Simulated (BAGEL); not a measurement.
**C4H8 (methylcyclopropane) at 3 levels**

We compute a comparison of 3 runs (HF/STO-3G, RI-MP2/cc-pVDZ, RI-MP2/pcseg-2) of C4H8 (methylcyclopropane). 

The results are computed with BAGEL 1.2.2.

2 further runs of the same task are left out: 2 set aside as unsound or not needed.

## (1) The structure to begin with

C4H8 has 12 atoms, charge 0, and is taken as a singlet. As SMILES, `CC1CC1`. Geometry: relaxed at PBE0-D4/def2-TZVP.

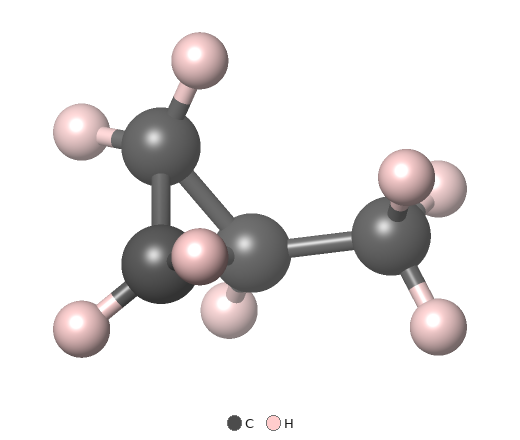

Viewed from a chosen angle; carbon dark grey, hydrogen pink.

## (2) A single-point energy at HF/STO-3G (run 1)

The input, calc.json:

```json
{ "bagel" : [

{
  "title" : "molecule",
  "basis" : "sto-3g",
  "df_basis" : "qzvpp-jkfit",
  "angstrom" : true,
  "geometry" : [
    { "atom" : "C", "xyz" : [   -0.930100,    1.036200,   -0.440400 ] },
    { "atom" : "C", "xyz" : [   -0.402900,   -0.134500,    0.337700 ] },
    { "atom" : "C", "xyz" : [    1.045700,   -0.195600,    0.710600 ] },
    { "atom" : "C", "xyz" : [    0.495500,   -1.131900,   -0.325100 ] },
    { "atom" : "H", "xyz" : [   -1.829400,    0.769600,   -1.002800 ] },
    { "atom" : "H", "xyz" : [   -1.181000,    1.872900,    0.217600 ] },
    { "atom" : "H", "xyz" : [   -0.184100,    1.390700,   -1.157200 ] },
    { "atom" : "H", "xyz" : [   -1.092100,   -0.541300,    1.071500 ] },
    { "atom" : "H", "xyz" : [    1.317400,   -0.603500,    1.676300 ] },
    { "atom" : "H", "xyz" : [    1.683100,    0.612900,    0.371600 ] },
    { "atom" : "H", "xyz" : [    0.763100,   -0.952500,   -1.360100 ] },
    { "atom" : "H", "xyz" : [    0.391900,   -2.178100,   -0.065700 ] }
  ]
},
{
  "title" : "hf",
  "df" : false
},
{
  "title" : "print",
  "file" : "orbitals.molden",
  "orbitals" : true
}

]}
```

The run is started by

```bash
$ BAGEL_NUM_THREADS=1 BAGEL calc.json > calc.out
```

The program printed:

```text
* using 1 threads per process

  ===============================================================
  ===============================================================

  *** Geometry ***

  { "atom" : "C", "xyz" : [     -1.757634,      1.958134,     -0.832235 ] },
  { "atom" : "C", "xyz" : [     -0.761371,     -0.254168,      0.638161 ] },
  { "atom" : "C", "xyz" : [      1.976087,     -0.369630,      1.342839 ] },
[... 8 lines of this table left out ...]
  { "atom" : "H", "xyz" : [      0.740584,     -4.116012,     -0.124155 ] },

  Number of auxiliary basis functions:      444

  Since a DF basis is specified, we compute 2- and 3-index integrals:
    o Being stored without compression. Storage requirement is 0.003 GB

  Number of basis functions:       28
  Number of electrons      :       32

    * METHOD: MOLECULE                             0.16

  *** RHF ***

  === Nuclear Repulsion ===
   124.7892405272

      * DIIS with orbital gradients will be used.

  === RHF iteration (sto-3g) ===
      0       -153.76524066          0.03343456           0.09
      1       -154.21065109          0.01015608           0.10
      2       -154.24615480          0.00240872           0.10
[... 8 lines of this table left out ...]
     11       -154.24846756          0.00000001           0.07
    * SCF iteration converged.

    * Permanent dipole moment:
           (    0.032008,    -0.021548,     0.002486) a.u.

    * METHOD: HF                                   1.14

    * METHOD: PRINT                                0.00

  ===============================================================
```

Wall time 1.6 s (1 thread of Intel Xeon Platinum 8488C (Sapphire Rapids), shared host); peak memory 0.08 GiB.

## (3) A single-point energy at RI-MP2/cc-pVDZ (density fitting with cc-pvdz-jkfit, cc-pvdz-ri for correlation) (run 2)

The input, mp2.json:

```json
{ "bagel": [

{
  "title": "molecule",
  "basis": "cc-pvdz.json",
  "df_basis": "cc-pvdz-jkfit",
  "geometry": [
    { "atom": "C", "xyz": [    -1.75763427,     1.95813421,    -0.83223539 ] },
    { "atom": "C", "xyz": [    -0.76137066,    -0.25416816,     0.63816051 ] },
    { "atom": "C", "xyz": [     1.97608661,    -0.36963043,     1.34283938 ] },
    { "atom": "C", "xyz": [     0.93635929,    -2.13898100,    -0.61434996 ] },
    { "atom": "H", "xyz": [    -3.45706497,     1.45433323,    -1.89501736 ] },
    { "atom": "H", "xyz": [    -2.23176655,     3.53926806,     0.41120440 ] },
    { "atom": "H", "xyz": [    -0.34789858,     2.62804212,    -2.18679107 ] },
    { "atom": "H", "xyz": [    -2.06376990,    -1.02290875,     2.02484154 ] },
    { "atom": "H", "xyz": [     2.48952520,    -1.14044972,     3.16774790 ] },
    { "atom": "H", "xyz": [     3.18059804,     1.15821314,     0.70222223 ] },
    { "atom": "H", "xyz": [     1.44205001,    -1.79996413,    -2.57021650 ] },
    { "atom": "H", "xyz": [     0.74058367,    -4.11601247,    -0.12415501 ] }
  ]
},

{
  "title": "hf"
},

{
  "title": "mp2",
  "ncore": 4,
  "aux_basis": "cc-pvdz-ri"
}

]}
```

The basis set cc-pVDZ is read from a file made from the Basis Set Exchange's data (not shown).

The run is started by

```bash
$ BAGEL_NUM_THREADS=1 BAGEL mp2.json > mp2.out
```

The program printed:

```text
* using 1 threads per process

  ===============================================================
  ===============================================================

  *** Geometry ***

  { "atom" : "C", "xyz" : [     -1.757634,      1.958134,     -0.832235 ] },
  { "atom" : "C", "xyz" : [     -0.761371,     -0.254168,      0.638161 ] },
  { "atom" : "C", "xyz" : [      1.976087,     -0.369630,      1.342839 ] },
[... 8 lines of this table left out ...]
  { "atom" : "H", "xyz" : [      0.740584,     -4.116012,     -0.124155 ] },

[... 23 lines left out ...]
    * SCF iteration converged.
[... 1 line left out ...]
    * Permanent dipole moment:
[... 13 lines left out ...]
    * SCF iteration converged.
[... 1 line left out ...]
    * Permanent dipole moment:
           (    0.049693,    -0.013691,    -0.014007) a.u.

  === DF-MP2 calculation ===

    * freezing 4 orbitals
  Number of auxiliary basis functions:      336

  Since a DF basis is specified, we compute 2- and 3-index integrals:
    o Being stored without compression. Storage requirement is 0.025 GB

  Number of basis functions:       96
  Number of electrons      :       32

    * 3-index integral transformation done
    * assembly done

      MP2 correlation energy:   -0.5667934218      0.27

      MP2 total energy:       -156.6738057735

    * METHOD: MP2                                  0.48

  ===============================================================
```

Wall time 2.1 s (1 thread of Intel Xeon Platinum 8488C (Sapphire Rapids), shared host); peak memory 0.12 GiB.

## (4) The energy at RI-MP2/pcseg-2 (density fitting with qzvpp-jkfit) (run 3)

The input, input.json:

```json
{ "bagel" : [

{
  "title" : "molecule",
  "basis" : "pcseg-2.json",
  "df_basis" : "qzvpp-jkfit",
  "geometry" : [
    { "atom" : "C", "xyz" : [ -1.75763427,  1.95813421, -0.83223539 ] },
    { "atom" : "C", "xyz" : [ -0.76137066, -0.25416816,  0.63816051 ] },
    { "atom" : "C", "xyz" : [  1.97608661, -0.36963043,  1.34283938 ] },
    { "atom" : "C", "xyz" : [  0.93635929, -2.13898100, -0.61434996 ] },
    { "atom" : "H", "xyz" : [ -3.45706497,  1.45433323, -1.89501736 ] },
    { "atom" : "H", "xyz" : [ -2.23176655,  3.53926806,  0.41120440 ] },
    { "atom" : "H", "xyz" : [ -0.34789858,  2.62804212, -2.18679107 ] },
    { "atom" : "H", "xyz" : [ -2.06376990, -1.02290875,  2.02484154 ] },
    { "atom" : "H", "xyz" : [  2.48952520, -1.14044972,  3.16774790 ] },
    { "atom" : "H", "xyz" : [  3.18059804,  1.15821314,  0.70222223 ] },
    { "atom" : "H", "xyz" : [  1.44205001, -1.79996413, -2.57021650 ] },
    { "atom" : "H", "xyz" : [  0.74058367, -4.11601247, -0.12415501 ] }
  ]
},
{ "title" : "hf" },
{ "title" : "mp2", "ncore" : 4 }

]}
```

The basis set pcseg-2 is read from a file made from the Basis Set Exchange's data (not shown).

The run is started by

```bash
$ BAGEL_NUM_THREADS=1 BAGEL input.json > input.out
```

The program printed:

```text
* using 1 threads per process

  ===============================================================
  ===============================================================

  *** Geometry ***

  { "atom" : "C", "xyz" : [     -1.757634,      1.958134,     -0.832235 ] },
  { "atom" : "C", "xyz" : [     -0.761371,     -0.254168,      0.638161 ] },
  { "atom" : "C", "xyz" : [      1.976087,     -0.369630,      1.342839 ] },
[... 8 lines of this table left out ...]
  { "atom" : "H", "xyz" : [      0.740584,     -4.116012,     -0.124155 ] },

[... 23 lines left out ...]
    * SCF iteration converged.
[... 1 line left out ...]
    * Permanent dipole moment:
[... 2 lines left out ...]
    * METHOD: HF                                   3.92

  *** RHF ***

  === Nuclear Repulsion ===
   124.7892406155

      * DIIS with orbital gradients will be used.

  === RHF iteration (pcseg-2.json) ===
      0       -156.14579275          0.00000000           0.19
    * SCF iteration converged.

    * Permanent dipole moment:
           (    0.050537,    -0.009385,    -0.018348) a.u.

  === DF-MP2 calculation ===

    * freezing 4 orbitals
    * 3-index integral transformation done
    * assembly done

      MP2 correlation energy:   -0.6837580686      0.23

      MP2 total energy:       -156.8295508163

    * METHOD: MP2                                  0.73

  ===============================================================
```

Run time: 6 s. Hardware: 1 thread of Intel Xeon Platinum 8488C (Sapphire Rapids), shared host; peak memory 0.33 GiB.

## (5) Overview of the runs

```tsv
run	level	integral approximation	fitting correlation	energy (Eh)	wall time
1	HF/STO-3G	none	–	-154.248468	1.6 s
2	RI-MP2/cc-pVDZ (density fitting with cc-pvdz-jkfit, cc-pvdz-ri for correlation)	cc-pvdz-jkfit	cc-pvdz-ri	-156.673806	2.1 s
3	RI-MP2/pcseg-2 (density fitting with qzvpp-jkfit)	qzvpp-jkfit	–	-156.829551	6 s
```

## (6) Outcome

```
                                          quantity          value
                               run 3: total energy  -156.82955 Eh
run 3: correlation energy (4 core orbitals frozen)     -683.8 mEh
```

**Reading.** In run 1 the basis is minimal, so the values are rough. All runs together took 9.7 s, the longest 6 s.
